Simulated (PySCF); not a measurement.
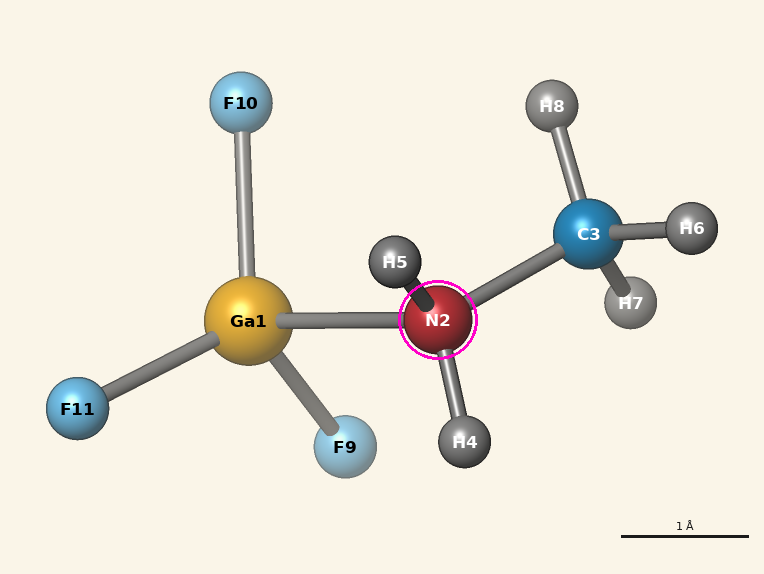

Orthographic view. Atoms fade into the background with distance from the viewer. The computed structure is the end point of a PBE0-D3(BJ)/def2-SVP optimisation. No frequency run is at hand to confirm it as a minimum.

Which atoms are bonded to the circled atom?

The circled atom is N2; it is bonded to Ga1, C3, H4, H5.

Which atom is farthest from the viewer?

F9, 1.9 Å behind the mean position.

Of C3 and H6, which is nearer the viewer?

H6; the bond to C3 points away from the viewer, so it looks shorter than its 1.10 Å.

Which atom is nearest the viewer?

H5, 1.6 Å in front of the mean position.

Run time: the PBE0-D3(BJ)/def2-SVP geometry optimisation behind this (11 atoms in its input) took 77 s on one thread of Arm Neoverse V1, with a peak memory of 0.51 GiB. The host was shared with other jobs.
